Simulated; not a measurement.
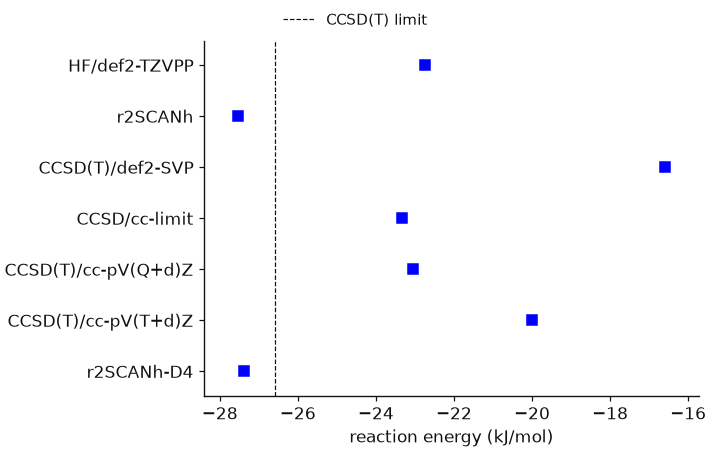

Electronic reaction energy of SiNH₃S (N[Si]S) [singlet] + HCl (Cl) → SiHSCl (S[Si]Cl) [singlet] + NH₃ (N) (SMILES in brackets) at several levels (functionals in def2-TZVPP unless a basis is named), isolated molecules at PBE0-D4 triple-zeta geometries, minima by their frequencies, no zero-point or thermal terms. The line is frozen-core CCSD(T) at the basis limit (scheme: direct). No dispersion term is added to r2SCANh. The distance of CCSD(T)/def2-SVP, CCSD(T)/cc-pV(Q+d)Z and CCSD(T)/cc-pV(T+d)Z to the limit includes basis error. The limit lies 4.3 kJ/mol from CCSD(T)/def2-TZVPP, so the line itself is uncertain by a part of that.

**Which level comes closest to the line (CCSD(T) limit), and which misses most?**

Closest r2SCANh-D4 (−27.4 kJ/mol), against −26.6 kJ/mol; farthest CCSD(T)/def2-SVP (−16.6 kJ/mol).

**What do zero-point energy and temperature add?**

Zero-point change 7.3 kJ/mol; at 298.15 K and 1 bar the CCSD(T) limit plus thermal terms gives an enthalpy of reaction of −19.2 and a free energy of −21.7 kJ/mol (harmonic PBE0-D4 modes, ideal gas).
